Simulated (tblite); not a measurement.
# C$_{7}$H$_{16}$O$_{2}$: geometry relaxation

- system: C$_{7}$H$_{16}$O$_{2}$
- method: GFN2-xTB geometry optimisation, gas phase (tblite 0.8.0)

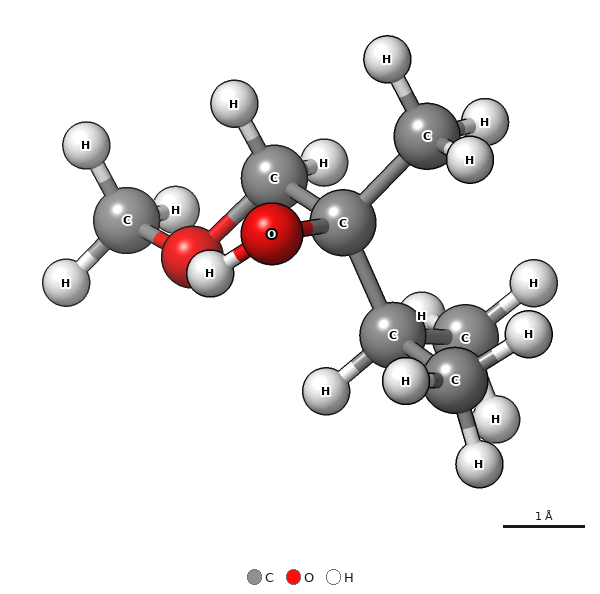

The structure as given in the input (ball-and-stick view, seen at a tilt). Bond lengths as drawn: C–C 1.53 to 1.56 Å, C–H 1.08 to 1.10 Å, C–O 1.43 to 1.45 Å and H–O 0.97 Å.

Results in brief

- outcome: converged
- total energy: −851.1401 eV
- hardware: 1 CPU thread, shared host
- wall time: 0.83 s
- peak memory: 0.21 GiB

The input
```
{"job": {"xc": "GFN2-xTB", "basis": "xTB", "kind": "relax"}, "charge": 0, "multiplicity": 1}
C      3.012100     1.280900    -0.659300
O      1.599300     1.214600    -0.426200
C      1.294500     0.154800     0.509200
C     -0.248000     0.132300     0.715300
C     -0.584800    -0.945200     1.775900
O     -0.615000     1.394800     1.296500
C     -1.045400    -0.026500    -0.611300
C     -2.560800     0.029000    -0.393800
C     -0.686700    -1.296800    -1.395800
H      3.360500     0.349200    -1.096400
H      3.185200     2.097000    -1.364800
H      3.538500     1.492000     0.271800
H      1.651000    -0.797900     0.134900
H      1.793700     0.378300     1.452300
H     -1.644600    -0.904800     2.051700
H     -0.029900    -0.761300     2.708300
H     -0.338000    -1.947800     1.423400
H     -0.189800     2.060700     0.726100
H     -0.807800     0.836600    -1.238200
H     -2.928000    -0.850900     0.151400
H     -2.867500     0.927800     0.158200
H     -3.085000     0.052400    -1.362600
H     -0.907400    -2.194400    -0.816400
H      0.359400    -1.317200    -1.676100
H     -1.266300    -1.333400    -2.324900
```

The first line tells a small driver script what to run in tblite; the rest is the geometry in Å.

Launch command:
```bash
OMP_NUM_THREADS=1 python <driver script> task.json out
```

The program's output
```
step      E/eV     max force
  0    -851.01790    1.365
  1    -851.07980    0.252
  2    -851.08929    0.227
  3    -851.09894    0.223
  4    -851.11070    0.216
  5    -851.11820    0.182
  6    -851.12209    0.117
  7    -851.12413    0.088
  8    -851.12571    0.097
  9    -851.12709    0.088
 10    -851.12841    0.077
 11    -851.12969    0.076
 12    -851.13086    0.084
 13    -851.13183    0.069
 14    -851.13256    0.052
 15    -851.13312    0.062
 16    -851.13354    0.048
 17    -851.13386    0.042
 18    -851.13414    0.040
 19    -851.13414    0.040
 20    -851.13428    0.035
 21    -851.13464    0.028
 22    -851.13476    0.032
 23    -851.13514    0.041
 24    -851.13541    0.043
 25    -851.13572    0.044
 26    -851.13605    0.043
 27    -851.13646    0.038
 28    -851.13683    0.032
 29    -851.13711    0.030
 30    -851.13735    0.038
 31    -851.13764    0.038
 32    -851.13801    0.043
 33    -851.13836    0.042
 34    -851.13861    0.031
 35    -851.13881    0.032
 36    -851.13901    0.029
 37    -851.13923    0.035
 38    -851.13945    0.034
 39    -851.13962    0.024
 40    -851.13974    0.019
 41    -851.13980    0.014
 42    -851.13984    0.012
 43    -851.13987    0.014
 44    -851.13990    0.013
 45    -851.13993    0.009
 46    -851.13995    0.008
 47    -851.13997    0.010
 48    -851.13998    0.010
 49    -851.13999    0.006
 50    -851.14000    0.007
 51    -851.14001    0.007
 52    -851.14001    0.008
 53    -851.14003    0.009
 54    -851.14004    0.008
 55    -851.14005    0.006
 56    -851.14006    0.005
 57    -851.14007    0.005
 58    -851.14007    0.005
 59    -851.14008    0.005
 60    -851.14008    0.004
```

Trajectory as extended XYZ (Å, eV, eV/Å), 4 of the 12 frames kept, from step=0 to step=60
```
25
Properties=species:S:1:pos:R:3:forces:R:3 step=0 energy=-851.01790
C     3.0121    1.2809   -0.6593   -0.9630   0.3460  -0.0710
O     1.5993    1.2146   -0.4262    0.7740  -0.6960   0.4010
C     1.2945    0.1548    0.5092   -0.6640   0.9030  -0.7790
C    -0.2480    0.1323    0.7153   -0.1860   0.1730   0.7780
C    -0.5848   -0.9452    1.7759   -0.0500   0.1400   0.1680
O    -0.6150    1.3948    1.2965    0.4410  -0.2330  -0.5280
C    -1.0454   -0.0265   -0.6113   -0.0230  -0.2930  -0.1210
C    -2.5608    0.0290   -0.3938   -0.4900  -0.0660   0.0900
C    -0.6867   -1.2968   -1.3958   -0.1980   0.0230  -0.0220
H     3.3605    0.3492   -1.0964    0.1490  -0.1950  -0.0160
H     3.1852    2.0970   -1.3648   -0.1240  -0.0880   0.0950
H     3.5385    1.4920    0.2718    0.1010  -0.0550   0.0850
H     1.6510   -0.7979    0.1349    0.1170  -0.2790  -0.1570
H     1.7937    0.3783    1.4523   -0.0290  -0.0150   0.2430
H    -1.6446   -0.9048    2.0517    0.2870   0.0460  -0.2760
H    -0.0299   -0.7613    2.7083   -0.0510   0.0530  -0.4620
H    -0.3380   -1.9478    1.4234   -0.0450   0.2130  -0.0250
H    -0.1898    2.0607    0.7261   -0.2360  -0.1700   0.3010
H    -0.8078    0.8366   -1.2382    0.2740   0.0600   0.0170
H    -2.9280   -0.8509    0.1514    0.1800   0.2580  -0.1540
H    -2.8675    0.9278    0.1582    0.2760  -0.3000  -0.0920
H    -3.0850    0.0524   -1.3626    0.3000  -0.0220   0.3030
H    -0.9074   -2.1944   -0.8164   -0.0230   0.1190  -0.0660
H     0.3594   -1.3172   -1.6761    0.1270   0.0640   0.0340
H    -1.2663   -1.3334   -2.3249    0.0540   0.0130   0.2560
25
Properties=species:S:1:pos:R:3:forces:R:3 step=21 energy=-851.13464
C     2.9669    1.2739   -0.6573   -0.0130   0.0010   0.0000
O     1.5871    1.1719   -0.4280    0.0000   0.0080  -0.0080
C     1.2625    0.1500    0.4898    0.0160   0.0140  -0.0180
C    -0.2599    0.1459    0.7222    0.0120   0.0020   0.0230
C    -0.5888   -0.9250    1.7600   -0.0070  -0.0130   0.0120
O    -0.6156    1.3909    1.2989   -0.0020   0.0000  -0.0020
C    -1.0263   -0.0284   -0.6163    0.0070  -0.0070   0.0060
C    -2.5357    0.0315   -0.3872   -0.0110   0.0020   0.0010
C    -0.6726   -1.3000   -1.3825    0.0040  -0.0150  -0.0040
H     3.3655    0.3477   -1.0900    0.0070   0.0030  -0.0030
H     3.1110    2.0941   -1.3578   -0.0060  -0.0020  -0.0020
H     3.5084    1.4860    0.2734    0.0060   0.0080  -0.0050
H     1.6056   -0.8255    0.1209    0.0100  -0.0100  -0.0070
H     1.7637    0.3436    1.4512   -0.0050   0.0050   0.0010
H    -1.6412   -0.8806    2.0165   -0.0120   0.0070   0.0010
H    -0.0140   -0.7337    2.6625   -0.0070  -0.0030   0.0020
H    -0.3415   -1.9132    1.3865   -0.0100  -0.0140   0.0020
H    -0.2316    2.0812    0.7447   -0.0020  -0.0100  -0.0120
H    -0.7390    0.8283   -1.2368    0.0120   0.0100   0.0030
H    -2.8801   -0.8586    0.1327   -0.0150  -0.0120  -0.0160
H    -2.7952    0.9042    0.2056    0.0090   0.0030   0.0210
H    -3.0556    0.0887   -1.3405    0.0010   0.0260  -0.0110
H    -0.9010   -2.1885   -0.7994    0.0030  -0.0070   0.0120
H     0.3765   -1.3213   -1.6623    0.0090   0.0080   0.0060
H    -1.2600   -1.3390   -2.2974   -0.0040  -0.0050  -0.0030
25
Properties=species:S:1:pos:R:3:forces:R:3 step=38 energy=-851.13945
C     2.9558    1.2849   -0.6693   -0.0080   0.0000   0.0010
O     1.5793    1.1633   -0.4309   -0.0050   0.0020  -0.0110
C     1.2693    0.1415    0.4933    0.0120   0.0090  -0.0080
C    -0.2539    0.1350    0.7290    0.0150   0.0040   0.0040
C    -0.6014   -0.9313    1.7666   -0.0020   0.0210  -0.0070
O    -0.6047    1.3837    1.3016   -0.0130  -0.0100  -0.0090
C    -1.0175   -0.0364   -0.6122    0.0090  -0.0010   0.0130
C    -2.5282    0.0452   -0.3906    0.0020  -0.0050  -0.0090
C    -0.6649   -1.3135   -1.3717   -0.0040   0.0150   0.0070
H     3.3669    0.3622   -1.0977    0.0080  -0.0010   0.0060
H     3.0820    2.1009   -1.3783   -0.0100  -0.0010  -0.0010
H     3.4995    1.5159    0.2553    0.0080  -0.0030  -0.0010
H     1.6205   -0.8324    0.1269   -0.0100  -0.0050  -0.0030
H     1.7737    0.3446    1.4510   -0.0140   0.0000   0.0080
H    -1.6549   -0.8607    2.0153    0.0030  -0.0190   0.0000
H    -0.0290   -0.7492    2.6729   -0.0010  -0.0100  -0.0190
H    -0.3746   -1.9263    1.3955   -0.0050   0.0300   0.0150
H    -0.2454    2.0696    0.7252    0.0060  -0.0120   0.0090
H    -0.7185    0.8165   -1.2335    0.0110  -0.0080   0.0140
H    -2.9052   -0.8725    0.0544    0.0110   0.0020  -0.0010
H    -2.7689    0.8782    0.2656    0.0130  -0.0160  -0.0030
H    -3.0350    0.1933   -1.3414   -0.0070   0.0060  -0.0050
H    -0.8814   -2.1994   -0.7790   -0.0040   0.0180  -0.0120
H     0.3837   -1.3269   -1.6562   -0.0170  -0.0060  -0.0020
H    -1.2584   -1.3621   -2.2827    0.0040  -0.0090   0.0130
25
Properties=species:S:1:pos:R:3:forces:R:3 step=60 energy=-851.14008
C     2.9523    1.2866   -0.6717    0.0020   0.0010   0.0010
O     1.5766    1.1621   -0.4317    0.0020  -0.0010   0.0000
C     1.2690    0.1425    0.4954   -0.0010  -0.0010   0.0000
C    -0.2540    0.1347    0.7301   -0.0020   0.0020  -0.0010
C    -0.6027   -0.9308    1.7670    0.0010   0.0020  -0.0020
O    -0.6075    1.3830    1.3011   -0.0010   0.0010   0.0020
C    -1.0137   -0.0366   -0.6126   -0.0010   0.0000  -0.0010
C    -2.5245    0.0469   -0.3950   -0.0010   0.0000   0.0010
C    -0.6667   -1.3157   -1.3699    0.0000  -0.0010  -0.0010
H     3.3677    0.3626   -1.0931   -0.0010   0.0010   0.0000
H     3.0734    2.0982   -1.3865    0.0000  -0.0010  -0.0030
H     3.4971    1.5260    0.2503    0.0000   0.0020   0.0020
H     1.6194   -0.8324    0.1311   -0.0010   0.0000  -0.0010
H     1.7712    0.3485    1.4536   -0.0010  -0.0020   0.0000
H    -1.6569   -0.8652    2.0140    0.0020  -0.0020  -0.0020
H    -0.0312   -0.7487    2.6734   -0.0020   0.0000   0.0000
H    -0.3728   -1.9247    1.3972    0.0010   0.0010   0.0010
H    -0.2335    2.0682    0.7338   -0.0010  -0.0010   0.0000
H    -0.7088    0.8148   -1.2323    0.0010   0.0000   0.0000
H    -2.9035   -0.8781    0.0325   -0.0020  -0.0010   0.0010
H    -2.7624    0.8671    0.2772    0.0000   0.0030   0.0010
H    -3.0300    0.2150   -1.3432    0.0000   0.0010   0.0000
H    -0.8844   -2.1985   -0.7739    0.0010   0.0000   0.0000
H     0.3798   -1.3348   -1.6604    0.0020  -0.0010   0.0030
H    -1.2650   -1.3667   -2.2772   -0.0010   0.0000  -0.0010
```

Hardware used: one thread of Arm Neoverse N1. The machine was shared with other jobs.
